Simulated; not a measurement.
**C2H6ClGeN: density, localisation and related maps**

```yaml
atoms:
  - { symbol: C, position_ang: [-1.2751, 0.3213, -1.1234] }
  - { symbol: Ge, position_ang: [0.1341, -0.7223, -0.2835] }
  - { symbol: C, position_ang: [1.1148, 0.4147, 1.0064] }
  - { symbol: N, position_ang: [1.3239, 0.2451, 2.2276] }
  - { symbol: Cl, position_ang: [1.7569, 1.8782, 0.2640] }
  - { symbol: H, position_ang: [-0.8377, 1.1812, -1.6311] }
  - { symbol: H, position_ang: [-1.9813, 0.6753, -0.3720] }
  - { symbol: H, position_ang: [-1.8099, -0.2876, -1.8531] }
  - { symbol: H, position_ang: [1.1518, -1.2388, -1.3120] }
  - { symbol: H, position_ang: [-0.4197, -1.8951, 0.5501] }
  - { symbol: H, position_ang: [0.9077, -0.6291, 2.5477] }
```

Geometry: PBE0-D4/def2-TZVP.

Level of theory: RKS PBE0-D4/def2-TZVPP.

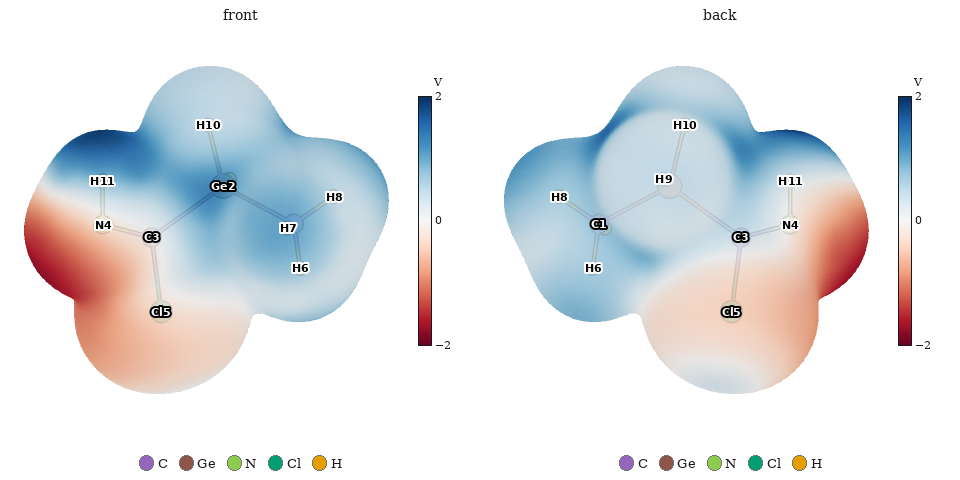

Figure 1. The electrostatic potential painted on the density surface at 0.002 e/bohr³, seen from the front and from behind; the colour scale runs from red (negative) to blue (positive).

> Describe the electrostatic potential map.

The most negative region (about −1.7 V) lies over N4, the most positive (about +1.9 V) over H11. Cl5 shows a σ-hole: about +0.3 V at the tip opposite its bond, against about −0.4 V on its flanks. N4 is a likely acceptor of a hydrogen bond.

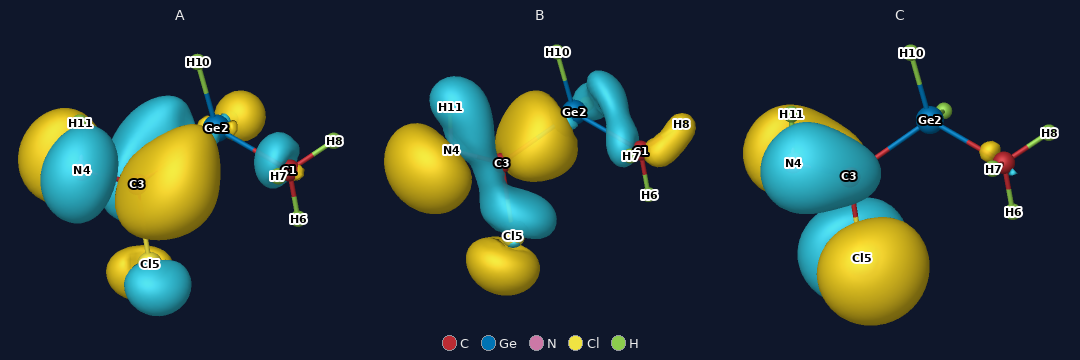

Figure 2. Three frontier orbitals at ±0.1 Å⁻³ᐟ² (yellow and cyan are the two phases), in no order.

> Order the three orbitals by energy and name them.

C is the HOMO−1 (−8.57 eV). Its weight (Hirshfeld) is mainly on Cl5 (about 55 %), N4 (about 25 %) and C3 (about 10 %). B is the HOMO (−7.72 eV). It lies mainly on N4 (about 45 %), C3 (about 15 %), Cl5 (about 15 %) and Ge2 (about 15 %). A is the LUMO (−0.88 eV). Its weight (Hirshfeld) is mainly on C3 (about 35 %), N4 (about 35 %), Ge2 (about 15 %) and Cl5 (about 10 %); π-antibonding (π*) across C3–N4.

> What is the HOMO–LUMO gap?

6.84 eV between the orbital energies.

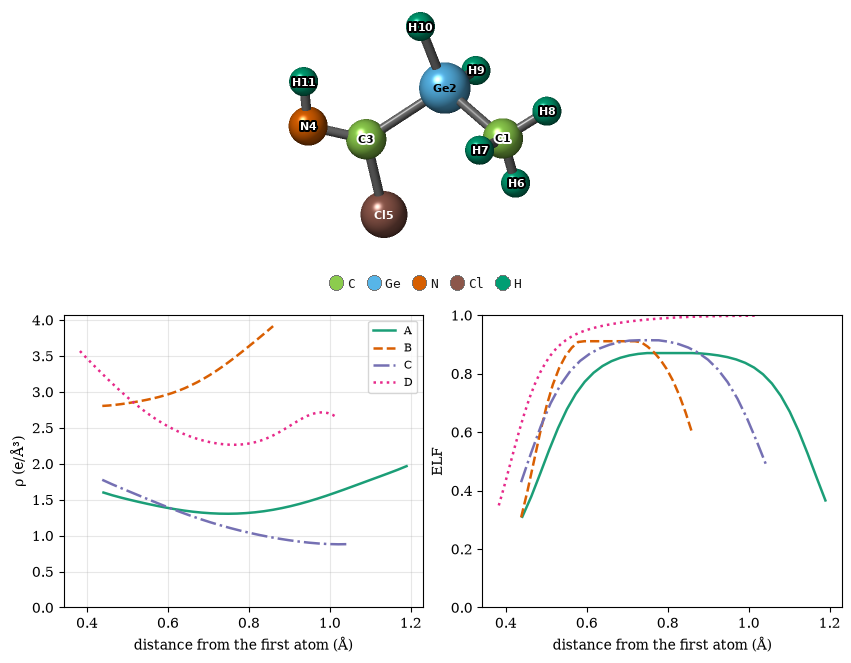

Figure 3. Total electron density and electron localisation function along straight lines between neighbouring atoms. The curves leave out the atomic cores. The structure is drawn too.

> Which curve belongs to which contact (C–Cl, C–Ge, C–N and N–H)? The first atom named is at distance zero.

Curve A: C–Cl (1.76 Å): ρ at the midpoint is about 1.4 e/Å³; the ELF peaks at about 0.85 between the atoms, as expected for a covalent bond. Curve B: C–N (1.25 Å): ρ at the midpoint is about 3 e/Å³; the ELF peaks at about 0.90 between the atoms: a multiple bond. Curve C: C–Ge (1.94 Å): the density is about 0.89 e/Å³ at the midpoint; the ELF peaks at about 0.90 in the valence shell of C, 0.7 Å from its nucleus, and is about 0.70 at the midpoint. Curve D: N–H (1.02 Å): ρ at the midpoint is about 2.9 e/Å³; the ELF climbs to about 1 towards the hydrogen, as it does in any bond to H (a covalent bond by its length).

Timing: the PBE0-D4/def2-TZVPP single point behind this (11 atoms in its input) needed 4.3 s of wall time on 4 threads of Arm Neoverse V2. The command was `dft run in.yaml --threads 4 --pin off --events-out ev --progress --plain --max-ram 10444MiB`. The host was shared with other jobs. The program was a development build.
